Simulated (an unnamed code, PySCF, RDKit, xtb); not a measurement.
# CHLi2N: from the formula to a structure, part 2 of 3

Task: start from the formula CHLi2N, draw up candidate structures, narrow them down in stages, and characterise the one that lies lowest at 298.15 K.

xtb, the unnamed code and PySCF; isolated molecules. Earlier steps stand in the parts before.

## Step 5: Third filter: density-functional geometries

3 candidates are relaxed at B3LYP/6-31G* (chosen among the lowest in one piece). The first, c441:

File calc.py:

```python
from pyscf import gto, dft
from pyscf.geomopt.geometric_solver import kernel as optimise

system = gto.M(
    atom='''
C       -0.386303       1.203837       1.430703
Li       1.116985       0.002940       0.073799
Li      -1.385883       0.264027      -0.070395
N        0.766642       1.129600       1.558660
H       -0.160751      -0.467553      -0.833937
''',
    verbose=3,
    max_memory=1860,
    basis='6-31g*',
    charge=0,
)

mf = dft.RKS(system, xc='b3lyp')
mf = mf.density_fit(auxbasis='def2-universal-jkfit')
mf.max_cycle = 100
mf.grids.level = 4
mf.conv_tol = 1e-10
converged, mol_eq = optimise(mf, maxsteps=100, convergence_set='GAU_TIGHT')
print('converged:', converged)
print(mol_eq.tostring())

mf.reset(mol_eq)
system = mol_eq
mf.kernel()
if not mf.converged:
    mf = mf.newton().run(mf.mo_coeff, mf.mo_occ)
e_tot = mf.e_tot
print('E = %.10f Eh' % e_tot)
```

Command:

```sh
$ OMP_NUM_THREADS=1 python calc.py
```

The log of the run:

```text
#|     Arguments passed to driver run_optimizer():      |#
convergence_set           GAU_TIGHT
maxiter                   100
----------------------------------------------------------
Custom engine selected.
Bonds will be generated from interatomic distances less than 1.20 times sum of covalent radii
15 internal coordinates being used (instead of 15 Cartesians)
Internal coordinate system (atoms numbered from 1):
Distance 1-2
Distance 1-3
Distance 1-4
Distance 2-3
Distance 2-4
Distance 2-5
Distance 3-5
Angle 2-1-4
Angle 3-1-4
Angle 1-2-5
Angle 3-2-5
Angle 4-2-5
Angle 1-3-5
Angle 2-3-5
Angle 1-4-2
Angle 2-5-3
Out-of-Plane 1-2-3-4
Out-of-Plane 2-1-3-4
Out-of-Plane 2-1-3-5
Out-of-Plane 2-1-4-5
Out-of-Plane 2-3-4-5
Out-of-Plane 3-1-2-5
Dihedral 3-1-2-4
Dihedral 3-1-2-5
Dihedral 4-1-2-3
Dihedral 4-1-2-5
Dihedral 2-1-3-5
Dihedral 4-1-3-2
Dihedral 4-1-3-5
Dihedral 3-1-4-2
Dihedral 1-2-3-5
Dihedral 4-2-3-1
Dihedral 4-2-3-5
Dihedral 5-2-3-1
Dihedral 3-2-4-1
Dihedral 5-2-4-1
Dihedral 1-2-5-3
Dihedral 4-2-5-3
Dihedral 1-3-5-2
Translation-X 1-5
Translation-Y 1-5
Translation-Z 1-5
Rotation-A 1-5
Rotation-B 1-5
Rotation-C 1-5
> ===== Optimization Info: ====
> Job type: Energy minimization
> Maximum number of optimization cycles: 100
> Initial / maximum trust radius (Angstrom): 0.100 / 0.300
> Convergence Criteria:
> Will converge when all 5 criteria are reached:
>  |Delta-E| < 1.00e-06
>  RMS-Grad  < 1.00e-05
>  Max-Grad  < 1.50e-05
>  RMS-Disp  < 4.00e-05
>  Max-Disp  < 6.00e-05
> === End Optimization Info ===

Geometry optimization cycle 1
Cartesian coordinates (Angstrom)
 Atom        New coordinates             dX        dY        dZ
   C  -0.386303   1.203837   1.430703    0.000000  0.000000  0.000000
  Li   1.116985   0.002940   0.073799    0.000000  0.000000  0.000000
  Li  -1.385883   0.264027  -0.070395    0.000000  0.000000  0.000000
   N   0.766642   1.129600   1.558660   -0.000000  0.000000  0.000000
   H  -0.160751  -0.467553  -0.833937    0.000000  0.000000  0.000000

WARN: Mole.unit (angstrom) is changed to Bohr

converged SCF energy = -108.54063194448
--------------- DFRKS_Scanner gradients ---------------
         x                y                z
0 C     0.0317148402    -0.0026249763     0.0027443671
1 Li    -0.0096248467     0.0000513079    -0.0018666540
2 Li     0.0114210585    -0.0044664155    -0.0038772226
3 N    -0.0329010986    -0.0019619953    -0.0093006478
4 H    -0.0006150078     0.0090114311     0.0123269047
----------------------------------------------
cycle 1: E = -108.540631944  dE = -108.541  norm(grad) = 0.0518476
Step    0 : Gradient = 2.319e-02/3.425e-02 (rms/max) Energy = -108.5406319445
Hessian Eigenvalues: 2.61538e-02 2.64706e-02 5.00000e-02 ... 1.25626e-01 1.84170e-01 1.13700e+00

Geometry optimization cycle 2
Cartesian coordinates (Angstrom)
 Atom        New coordinates             dX        dY        dZ
   C  -0.388685   1.211199   1.440051   -0.002382  0.007362  0.009348
  Li   1.141575   0.003287   0.079132    0.024590  0.000347  0.005333
  Li  -1.415979   0.270668  -0.067367   -0.030096  0.006641  0.003028
   N   0.777656   1.141828   1.577523    0.011014  0.012228  0.018863
   H  -0.163609  -0.494625  -0.871925   -0.002858 -0.027072 -0.037988
converged SCF energy = -108.543263202683
--------------- DFRKS_Scanner gradients ---------------
         x                y                z
0 C     0.0005810992     0.0003468819     0.0006284359
1 Li    -0.0044888448    -0.0000437340    -0.0009610963
2 Li     0.0056515284    -0.0026718510    -0.0025611874
3 N    -0.0015039924    -0.0027238900    -0.0040752700
4 H    -0.0002470209     0.0051009274     0.0069976463
----------------------------------------------
cycle 2: E = -108.543263203  dE = -0.00263126  norm(grad) = 0.0129963
Step    1 : Displace = 3.016e-02/4.646e-02 (rms/max) Trust = 1.000e-01 (=) Grad = 5.812e-03/8.663e-03 (rms/max) E (change) = -108.5432632027 (-2.631e-03) Quality = 1.412
Hessian Eigenvalues: 2.61537e-02 2.64706e-02 3.69057e-02 ... 1.11410e-01 1.81357e-01 1.28942e+00

Geometry optimization cycle 3
Cartesian coordinates (Angstrom)
 Atom        New coordinates             dX        dY        dZ
   C  -0.385637   1.217538   1.448645    0.003048  0.006340  0.008594
  Li   1.165842   0.003609   0.084228    0.024266  0.000321  0.005097
  Li  -1.443957   0.279128  -0.061526   -0.027978  0.008461  0.005841
   N   0.783046   1.156393   1.598164    0.005390  0.014566  0.020641
   H  -0.167636  -0.525146  -0.914912   -0.004027 -0.030521 -0.042987
converged SCF energy = -108.544271150876
--------------- DFRKS_Scanner gradients ---------------
         x                y                z
0 C    -0.0058703910     0.0015855837     0.0010475962
1 Li    -0.0000206534    -0.0002874979    -0.0003958055
2 Li     0.0007822208    -0.0010927728    -0.0013602880
3 N     0.0051489497    -0.0016752989    -0.0012938453
4 H    -0.0000491597     0.0014734837     0.0020251617
----------------------------------------------
cycle 3: E = -108.544271151  dE = -0.00100795  norm(grad) = 0.00890148
Step    2 : Displace = 3.190e-02/5.234e-02 (rms/max) Trust = 1.414e-01 (+) Grad = 3.981e-03/6.170e-03 (rms/max) E (change) = -108.5442711509 (-1.008e-03) Quality = 1.203
Hessian Eigenvalues: 2.61532e-02 2.64702e-02 2.98642e-02 ... 1.07601e-01 1.79128e-01 1.31867e+00

[... 8 lines left out ...]
converged SCF energy = -108.544385496894
[... 20 lines left out ...]
converged SCF energy = -108.544427710504
[... 20 lines left out ...]
converged SCF energy = -108.544481517516
[... 20 lines left out ...]
converged SCF energy = -108.54454294711
[... 20 lines left out ...]
converged SCF energy = -108.544595867027
[... 20 lines left out ...]
converged SCF energy = -108.544626007063
[... 20 lines left out ...]
converged SCF energy = -108.544637148536
[... 20 lines left out ...]
converged SCF energy = -108.544640411705
[... 20 lines left out ...]
converged SCF energy = -108.544642137977
[... 20 lines left out ...]
converged SCF energy = -108.544642968575
[... 20 lines left out ...]
converged SCF energy = -108.544643243891
[... 20 lines left out ...]
converged SCF energy = -108.544643302762
[... 7 lines left out ...]
----------------------------------------------
cycle 15: E = -108.544643303  dE = -5.88704e-08  norm(grad) = 7.91607e-05
Step   14 : Displace = 2.708e-04/3.755e-04 (rms/max) Trust = 3.000e-01 (=) Grad = 3.540e-05/4.259e-05 (rms/max) E (change) = -108.5446433028 (-5.887e-08) Quality = 1.113
Hessian Eigenvalues: 9.19349e-03 1.82853e-02 2.60117e-02 ... 8.44094e-02 9.97590e-02 1.30217e+00

Geometry optimization cycle 16
Cartesian coordinates (Angstrom)
 Atom        New coordinates             dX        dY        dZ
   C  -0.347842   1.190303   1.404980   -0.000032  0.000058 -0.000235
  Li   1.142430   0.014502   0.089941   -0.000053 -0.000063 -0.000194
  Li  -1.461180   0.281814  -0.066258    0.000019  0.000023 -0.000126
   N   0.806619   1.189103   1.635861    0.000002  0.000027 -0.000292
   H  -0.181340  -0.544745  -0.944238   -0.000340  0.000042 -0.000007
converged SCF energy = -108.54464331571
--------------- DFRKS_Scanner gradients ---------------
         x                y                z
0 C    -0.0000096587    -0.0000072856    -0.0000093929
1 Li    -0.0000083237     0.0000028549     0.0000011587
2 Li    -0.0000005619     0.0000083263     0.0000149036
3 N     0.0000055685    -0.0000051035     0.0000001076
4 H     0.0000173198     0.0000003124     0.0000027616
----------------------------------------------
cycle 16: E = -108.544643316  dE = -1.29483e-08  norm(grad) = 3.11432e-05
Step   15 : Displace = 1.176e-04/1.937e-04 (rms/max) Trust = 3.000e-01 (=) Grad = 1.393e-05/1.754e-05 (rms/max) E (change) = -108.5446433157 (-1.295e-08) Quality = 0.888
Hessian Eigenvalues: 9.14628e-03 1.73678e-02 2.03276e-02 ... 7.14859e-02 9.63718e-02 1.36038e+00

Geometry optimization cycle 17
Cartesian coordinates (Angstrom)
 Atom        New coordinates             dX        dY        dZ
   C  -0.347834   1.190425   1.404736    0.000008  0.000122 -0.000244
  Li   1.142331   0.014419   0.089680   -0.000099 -0.000083 -0.000262
  Li  -1.461266   0.281845  -0.066446   -0.000086  0.000031 -0.000188
   N   0.806654   1.189176   1.635533    0.000035  0.000074 -0.000328
   H  -0.181727  -0.544777  -0.944355   -0.000387 -0.000032 -0.000118
converged SCF energy = -108.544643319477
--------------- DFRKS_Scanner gradients ---------------
         x                y                z
0 C    -0.0000284206    -0.0000054263    -0.0000101670
1 Li    -0.0000011941     0.0000028712     0.0000026804
2 Li     0.0000082777     0.0000000573     0.0000050712
3 N     0.0000246301    -0.0000036603     0.0000055200
4 H     0.0000010900     0.0000052771     0.0000064067
----------------------------------------------
cycle 17: E = -108.544643319  dE = -3.76681e-09  norm(grad) = 4.20978e-05
Step   16 : Displace = 8.104e-05/1.289e-04 (rms/max) Trust = 3.000e-01 (=) Grad = 1.883e-05/3.067e-05 (rms/max) E (change) = -108.5446433195 (-3.767e-09) Quality = 0.490
Hessian Eigenvalues: 9.05468e-03 1.04626e-02 1.96152e-02 ... 8.56779e-02 9.77020e-02 1.39926e+00

Geometry optimization cycle 18
Cartesian coordinates (Angstrom)
 Atom        New coordinates             dX        dY        dZ
   C  -0.347798   1.190603   1.404382    0.000035  0.000178 -0.000354
  Li   1.142160   0.014298   0.089292   -0.000171 -0.000121 -0.000388
  Li  -1.461466   0.281924  -0.066688   -0.000200  0.000079 -0.000242
   N   0.806710   1.189297   1.635076    0.000056  0.000121 -0.000457
   H  -0.182214  -0.544874  -0.944582   -0.000487 -0.000098 -0.000227
converged SCF energy = -108.5446433191
--------------- DFRKS_Scanner gradients ---------------
         x                y                z
0 C    -0.0000233044    -0.0000021384    -0.0000040919
1 Li     0.0000074958     0.0000019770     0.0000032914
2 Li     0.0000100947    -0.0000068985    -0.0000044150
3 N     0.0000217796    -0.0000006746     0.0000085298
4 H    -0.0000116231     0.0000068725     0.0000061356
----------------------------------------------
cycle 18: E = -108.544643319  dE = 3.76787e-10  norm(grad) = 3.96467e-05
Step   17 : Displace = 7.100e-05/1.022e-04 (rms/max) Trust = 3.000e-01 (=) Grad = 1.773e-05/2.376e-05 (rms/max) E (change) = -108.5446433191 (+3.768e-10) Quality = -0.061
Hessian Eigenvalues: 5.00138e-03 9.23244e-03 1.95868e-02 ... 9.18616e-02 1.14160e-01 1.35094e+00

Geometry optimization cycle 19
Cartesian coordinates (Angstrom)
 Atom        New coordinates             dX        dY        dZ
   C  -0.347767   1.190753   1.404088    0.000031  0.000150 -0.000294
  Li   1.141984   0.014197   0.088964   -0.000177 -0.000101 -0.000328
  Li  -1.461659   0.282014  -0.066859   -0.000193  0.000090 -0.000171
   N   0.806752   1.189393   1.634694    0.000042  0.000096 -0.000382
   H  -0.182558  -0.544982  -0.944795   -0.000343 -0.000107 -0.000213
converged SCF energy = -108.544643319256
--------------- DFRKS_Scanner gradients ---------------
         x                y                z
0 C    -0.0000058659     0.0000001902     0.0000029062
1 Li     0.0000110160     0.0000011505     0.0000029301
2 Li     0.0000070933    -0.0000088392    -0.0000078516
3 N     0.0000064051     0.0000013779     0.0000079384
4 H    -0.0000141512     0.0000052712     0.0000034652
----------------------------------------------
cycle 19: E = -108.544643319  dE = -1.55751e-10  norm(grad) = 2.66503e-05
Step   18 : Displace = 3.574e-05/5.041e-05 (rms/max) Trust = 3.550e-05 (-) Grad = 1.192e-05/1.549e-05 (rms/max) E (change) = -108.5446433193 (-1.558e-10) Quality = 0.026
Poor-quality step dominated by net translation/rotation detected; will project out net forces and torques past this point.
Hessian Eigenvalues: 1.76702e-03 9.21404e-03 1.94078e-02 ... 8.81991e-02 1.07461e-01 1.42016e+00

Geometry optimization cycle 20
Cartesian coordinates (Angstrom)
 Atom        New coordinates             dX        dY        dZ
   C  -0.347765   1.190788   1.404024    0.000002  0.000035 -0.000064
  Li   1.141929   0.014173   0.088886   -0.000054 -0.000024 -0.000077
  Li  -1.461710   0.282048  -0.066879   -0.000051  0.000034 -0.000019
   N   0.806754   1.189405   1.634597    0.000002  0.000012 -0.000096
   H  -0.182602  -0.545011  -0.944845   -0.000044 -0.000030 -0.000049
converged SCF energy = -108.54464332034
--------------- DFRKS_Scanner gradients ---------------
         x                y                z
0 C     0.0000073388     0.0000002784     0.0000056957
1 Li     0.0000096122     0.0000010192     0.0000024747
2 Li     0.0000049997    -0.0000074373    -0.0000063574
3 N    -0.0000067377     0.0000013226     0.0000051932
4 H    -0.0000107023     0.0000039698     0.0000023659
----------------------------------------------
cycle 20: E = -108.54464332  dE = -1.0849e-09  norm(grad) = 2.27304e-05
Step   19 : Displace = 1.817e-05/3.022e-05 (rms/max) Trust = 1.775e-05 (-) Grad = 9.265e-06/1.263e-05 (rms/max) E (change) = -108.5446433203 (-1.085e-09) Quality = 0.339
Hessian Eigenvalues: 1.76702e-03 9.21404e-03 1.94078e-02 ... 8.81991e-02 1.07461e-01 1.42016e+00
Converged! =D

converged: True
C          -0.34776491        1.19078809        1.40402361
Li          1.14192930        0.01417324        0.08888641
Li         -1.46170956        0.28204817       -0.06687869
N           0.80675354        1.18940516        1.63459726
H          -0.18260171       -0.54501141       -0.94484450
converged SCF energy = -108.544643320426
E = -108.5446433204 Eh
```

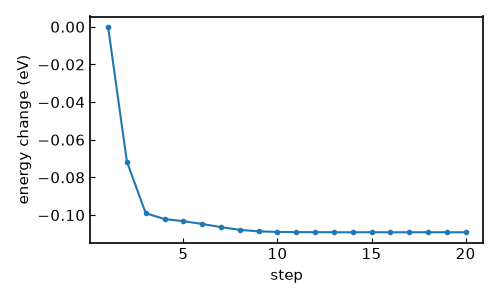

Energy along the run, all evaluated steps.

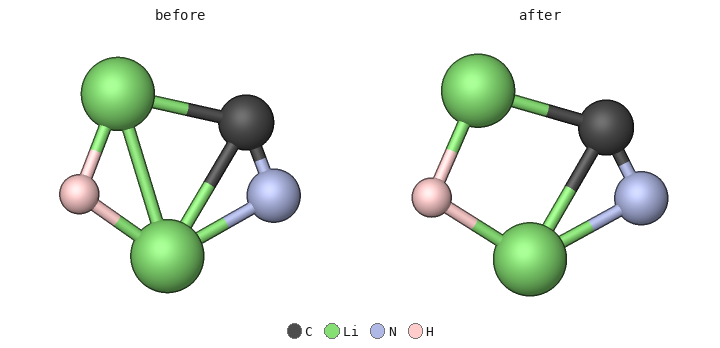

Before and after, at one scale.

After the run. Bond lengths: C1–Li3 2.057 Å, C1–N4 1.177 Å, Li2–N4 1.970 Å, Li2–H5 1.771 Å, Li3–H5 1.758 Å. Angles: Li3–C1–N4 132.1°, C1–N4–Li2 90.8°, Li2–H5–Li3 96.0°, C1–Li3–H5 99.8°, N4–Li2–H5 121.3°. H5 bridges Li3 and Li2 (1.758 and 1.771 Å).

## Step 6: The relaxed candidates

| label | spin | r2SCAN-D4/def2-SVP (kcal/mol) | B3LYP/6-31G*, relaxed (kcal/mol) | note |
| --- | --- | --- | --- | --- |
| c441 | singlet | 0.0 | 0.0 | H-bridged |
| c186 | singlet | 6.8 | 0.9 | H-bridged |
| c738a | singlet | 30.2 | 25.2 |  |

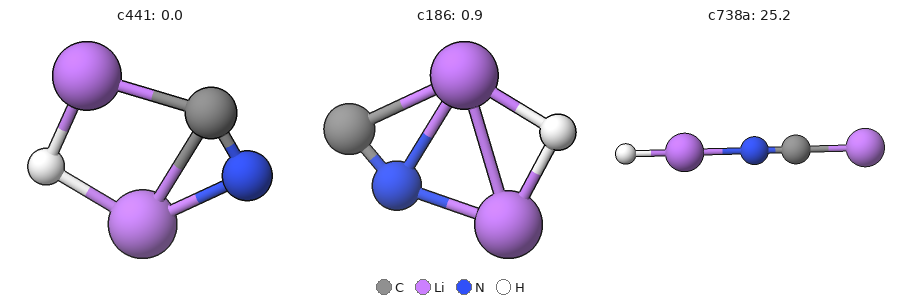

The relaxed structures, with energies at B3LYP/6-31G* in kcal/mol.

## Step 7: Vibrations and thermal terms

The lowest few in one piece go on as finalists. Harmonic vibrations at B3LYP/6-31G* test each finalist and give the zero-point energy and the thermal terms. The first, c441:

File input.yaml:

```yaml
basis:
  gaussian:
    orbitals: 6-31G_st_-spherical.json
crystal:
  periodic: [false, false, false]
  atoms:
    - {symbol: C, position_ang: [-0.347765, 1.190788, 1.404024]}
    - {symbol: Li, position_ang: [1.141929, 0.014173, 0.088886]}
    - {symbol: Li, position_ang: [-1.461710, 0.282048, -0.066879]}
    - {symbol: "N", position_ang: [0.806754, 1.189405, 1.634597]}
    - {symbol: H, position_ang: [-0.182602, -0.545011, -0.944845]}
hamiltonian:
  xc: {name: B3LYP}
scf:
  lower_state_search: off
phonons: {}
```

The basis set 6-31G* is read from a file made from the Basis Set Exchange's data (not shown).

Command:

```sh
$ dft run input.yaml --threads 1 --pin off --max-ram 2610MiB --events-out events.jsonl --progress --plain --runs-dir runs
```

The log of the run, cut to the lines that bear on the results:

```text
Warning: RAYON_NUM_THREADS=1 ignored (pool sized by the plan → 1); use --threads N
Functional definition: B3LYP
  name "B3LYP"
[...]
660 factors; integrals over basis functions are off by at most 3.1e-4 eV
[...]
mean field -2953.64947345 eV, -108.5446160939 hartree, gradient 2.8e-6 eV, S^2 0.000000; 0 other end points of the search recorded, 0 dependent functions left out
[...]
Atom 3 at     0.806754     1.189405     1.634597 Å, force     0.000118     0.000513     0.000525 eV/Å
Atom 4 at    -0.182602    -0.545011    -0.944845 Å, force     0.000519     0.000053     0.000225 eV/Å
Dipole moment:    -0.259053    -0.227851    -0.364758 e Å
Vibrations: 183.80 224.03 375.17 470.19 471.96 528.23 1034.32 1067.82 2173.30 cm⁻¹, zero-point energy 0.404735 eV
Checks for a lower state left out: stability, starts, cluster_reference, orbital_swaps, neighbouring_geometries, increment
```

Wall time 25 s (1 thread of INTEL XEON PLATINUM 8581C at 2.10GHz (Emerald Rapids), shared host).

## Step 8: Zero-point energy and free-energy terms

At 298.15 K and 1 atm, ideal gas, rigid rotor and harmonic oscillator:

| label | SMILES | spin | point group | lowest mode (cm⁻¹) | zero-point (kcal/mol) | G − E (kcal/mol) |
| --- | --- | --- | --- | --- | --- | --- |
| c441 | [H]1[Li][C][N][Li]1 ‡ | singlet | Cs | 184 | 9.3 | -7.0 |
| c186 | [H]1[Li][N]2[C][Li]12 ‡ | singlet | Cs | 137 | 9.2 | -7.4 |
| c738a | [Li][C][N][LiH] ‡ | singlet | C∞v | 65 | 8.3 | -8.1 |

‡ marks the bonded skeleton alone, with all bonds drawn single: no Lewis structure was assigned that passes a check against the bond lengths.

## Step 9: Last filter: a higher level

Single points at CCSD(T)/def2-TZVPP on the refined geometries decide the order.

c441, CCSD(T)/def2-TZVPP:

File input.yaml:

```yaml
crystal:
  periodic: [false, false, false]
  atoms:
    - {symbol: C, position_ang: [-0.347765, 1.190788, 1.404024]}
    - {symbol: Li, position_ang: [1.141929, 0.014173, 0.088886]}
    - {symbol: Li, position_ang: [-1.461710, 0.282048, -0.066879]}
    - {symbol: N, position_ang: [0.806754, 1.189405, 1.634597]}
    - {symbol: H, position_ang: [-0.182602, -0.545011, -0.944845]}
basis:
  gaussian:
    orbitals: def2-TZVPP
correlation:
  method: ccsd_t
  frozen_orbitals: {"N": 1, Li: 0, C: 1, H: 0}
```

Command:

```sh
$ dft run input.yaml --threads 1 --pin off --max-ram 2610MiB --events-out events.jsonl --progress --plain --runs-dir runs
```

The log of the run, cut to the lines that bear on the results:

```text
Warning: RAYON_NUM_THREADS=1 ignored (pool sized by the plan → 1); use --threads N
Functional definition: HF
  name "HF"
[...]
756 factors; integrals over basis functions are off by at most 1.1e-3 eV
[...]
mean field -2935.65052755 eV, -107.8831670319 hartree, gradient 1.5e-6 eV, S^2 0.000000; 0 other end points of the search recorded, 0 dependent functions left out
2 core orbitals not correlated: weight in the atoms' cores, before any rotation towards them, 1.000 or more for the frozen orbitals, at most 0.000 for the correlated occupied ones
reference -2935.65052755 eV, -107.8831670319 hartree; 8, 8 occupied and 104, 104 virtual orbitals, 756 factors
second order -11.83394044 eV of doubles, -0.00000000 eV of singles
cycle   1  -11.85497090 eV  change   -2.1e-2 eV  update   9.1e-2
[...]
cycle  10  -12.33169803 eV  change    1.3e-5 eV  update   8.1e-6
perturbative correction -0.52546918 eV, -0.0193106362 hartree
Total energy: -2948.50769475 eV, -108.3556592119 hartree
```

Wall time 6 s (1 thread of INTEL XEON PLATINUM 8581C at 2.10GHz (Emerald Rapids), shared host); peak memory 0.51 GiB.

## Step 10: c186 at CCSD(T)/def2-TZVPP

File input.yaml:

```yaml
basis:
  gaussian:
    orbitals: def2-TZVPP
crystal:
  periodic: [false, false, false]
  atoms:
    - symbol: C
      position_ang: [1.277958, 0.109601, -0.667820]
    - symbol: Li
      position_ang: [-0.267353, 0.515215, 0.760519]
    - symbol: Li
      position_ang: [-1.428344, -1.161446, -0.697766]
    - symbol: "N"
      position_ang: [0.376177, -0.571796, -1.008727]
    - symbol: H
      position_ang: [-1.860739, -0.239504, 0.736133]
total_charge: 0
correlation:
  method: ccsd_t
  frozen_orbitals: {"N": 1, Li: 0, C: 1, H: 0}
```

Command:

```sh
$ dft run input.yaml --threads 1 --pin off --max-ram 2610MiB --events-out events.jsonl --progress --plain --runs-dir runs
```

The log of the run, cut to the lines that bear on the results:

```text
Warning: RAYON_NUM_THREADS=1 ignored (pool sized by the plan → 1); use --threads N
[... 2 set-up lines as earlier in the session ...]
[...]
758 factors; integrals over basis functions are off by at most 9.3e-4 eV
[...]
mean field -2935.68251487 eV, -107.8843425445 hartree, gradient 1.7e-6 eV, S^2 0.000000; 0 other end points of the search recorded, 0 dependent functions left out
2 core orbitals not correlated: weight in the atoms' cores, before any rotation towards them, 1.000 or more for the frozen orbitals, at most 0.000 for the correlated occupied ones
reference -2935.68251487 eV, -107.8843425445 hartree; 8, 8 occupied and 104, 104 virtual orbitals, 758 factors
second order -11.75796077 eV of doubles, -0.00000000 eV of singles
cycle   1  -11.81468565 eV  change   -5.7e-2 eV  update   9.1e-2
[...]
cycle  10  -12.28330305 eV  change    1.4e-5 eV  update   9.3e-6
perturbative correction -0.51942058 eV, -0.0190883542 hartree
Total energy: -2948.48523850 eV, -108.3548339598 hartree
```

Wall time 6.3 s (1 thread of INTEL XEON PLATINUM 8581C at 2.10GHz (Emerald Rapids), shared host); peak memory 0.51 GiB.

(Continued in part 3 of 3.)
